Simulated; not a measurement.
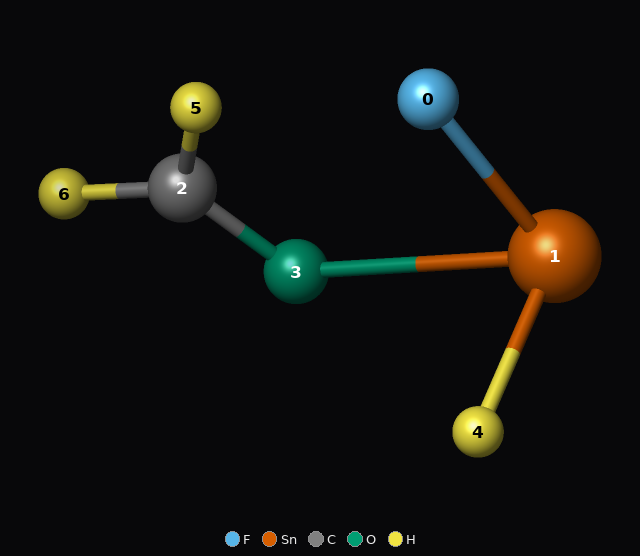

Starting geometry of the run. Atoms are numbered from 0, in the order of the input.

Input:

```yaml
crystal:
  periodic: [false, false, false]
  atoms:
    - {symbol: F, position_ang: [1.076402, -1.149808, -1.027565]}
    - {symbol: Sn, position_ang: [-0.660297, -1.840194, -0.356532]}
    - {symbol: C, position_ang: [-0.050743, 1.249006, -0.002728]}
    - {symbol: O, position_ang: [-0.928812, 0.458755, 0.263629]}
    - {symbol: H, position_ang: [-0.064087, -2.011255, 1.316894]}
    - {symbol: H, position_ang: [0.867431, 0.918059, -0.508172]}
    - {symbol: H, position_ang: [-0.178494, 2.307536, 0.268774]}
basis:
  gaussian: {orbitals: def2-SVP}
hamiltonian: {xc: {name: revPBE}}
md: {timestep: 0.5 fs, n_steps: 20, ensemble: nvt_langevin, temperature: 1000, initial_velocities: maxwell_boltzmann, friction: 0.01, seed: 471}
```

Command:

```sh
dft run in.yaml --threads 2 --pin off --events-out ev --progress --plain --max-ram 4352MiB
```

What the program printed (its end):

```
mean field -11675.71802927 eV, -429.0747234896 hartree, gradient 1.1e-5 eV, S^2 0.000000; 2 other end points of the search recorded, 0 dependent functions left out
the calculation of the forces begins
reference -11675.71807255 eV, -429.0747250801 hartree; 24, 24 occupied and 59, 59 virtual orbitals, 914 factors
md step    20: t =    10.00 fs  T =   303.0 K  F+E_penalty+E_count = -11675.71802927 eV  E_kin = 0.274159 eV  (47 SCF iters)
Total energy: -11675.71807255 eV, -429.0747250801 hartree
Atom 0 at     0.928885    -1.136624    -1.028310 Å, force     4.099318     1.516246    -1.734129 eV/Å
Atom 1 at    -0.647954    -1.831892    -0.361707 Å, force    -3.792473    -1.988277     1.701683 eV/Å
Atom 2 at    -0.087817     1.287007    -0.021836 Å, force    -1.095013    -1.621430     0.467475 eV/Å
Atom 3 at    -0.910208     0.391857     0.280366 Å, force     0.473699     1.350951    -0.219948 eV/Å
Atom 4 at    -0.053822    -2.061531     1.360946 Å, force    -0.008538    -0.045356    -0.074940 eV/Å
Atom 5 at     0.925267     1.027037    -0.348105 Å, force     0.550006    -0.139460    -0.305862 eV/Å
Atom 6 at    -0.393544     2.329945     0.037416 Å, force    -0.227000     0.927328     0.165720 eV/Å
Dipole moment:    -0.078929     0.581895    -0.028445 e Å
```

The calculation finished and met its thresholds.

Timing: the run behind this (7 atoms in its input) took 26 s on 2 threads of Arm Neoverse V1. The host was shared with other jobs. The program was a development build.
